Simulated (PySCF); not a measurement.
```yaml
atoms:
  - { symbol: P, position_ang: [1.7050, 0.4751, 1.3080] }
  - { symbol: P, position_ang: [1.0053, 0.3839, -0.7496] }
  - { symbol: C, position_ang: [-0.6364, 1.2262, -0.4438] }
  - { symbol: C, position_ang: [-1.5293, 0.1806, 0.1471] }
  - { symbol: C, position_ang: [-1.1158, -1.0709, 0.0602] }
  - { symbol: C, position_ang: [0.1987, -1.2986, -0.6179] }
  - { symbol: H, position_ang: [2.9030, -0.1657, 0.9943] }
  - { symbol: H, position_ang: [2.2757, 1.7341, 1.1237] }
  - { symbol: H, position_ang: [-0.5103, 2.0918, 0.2131] }
  - { symbol: H, position_ang: [-1.0451, 1.5920, -1.3921] }
  - { symbol: H, position_ang: [-2.4675, 0.4796, 0.5876] }
  - { symbol: H, position_ang: [-1.6748, -1.9204, 0.4198] }
  - { symbol: H, position_ang: [0.0510, -1.7151, -1.6202] }
  - { symbol: H, position_ang: [0.8398, -1.9932, -0.0672] }
```

Geometry: GFN2-xTB.

Theory: PBE0/pcSseg-1, SCF density, gas phase, non-relativistic (PySCF 2.14.0).

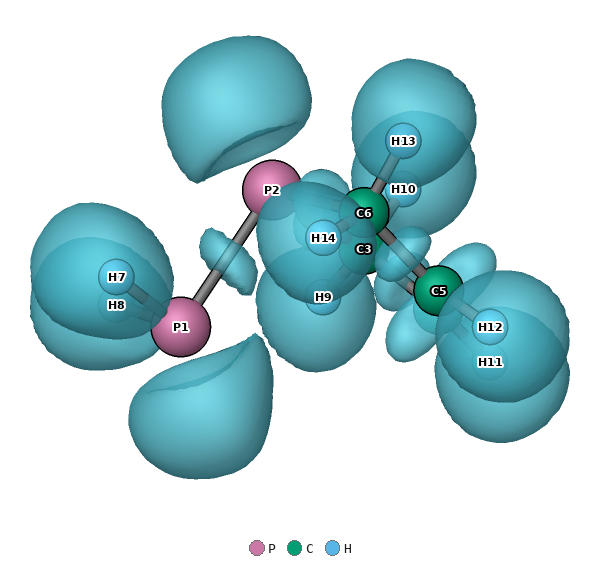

C₄H₈P₂ (SMILES PP1CC=CC1). Isosurface of the electron localisation function at 0.85 (cyan), seen from one side. Core shells and regions of very low density are left out.

### What do the ELF domains correspond to?

The ELF exceeds this value in three regions between bonded C–C atoms (shared pairs), two regions between bonded C–P atoms (shared pairs), one region between bonded P–P atoms (shared pairs), eight regions around hydrogen nuclei and two lobes on P, pointing away from the bonds (lone pairs). Along the contacts the grid gives the following. C–C (1.32 Å): the ELF peaks at about 0.95 between the atoms (a multiple bond). C–P (1.87 Å): the ELF peaks at about 0.95 between the atoms (a covalent bond).

Run time: the PBE0/pcSseg-1 NMR shielding run behind this (14 atoms in its input) took 19 s on one thread of Arm Neoverse V2, with a peak memory of 0.73 GiB. The host was shared with other jobs, which can slow a run.
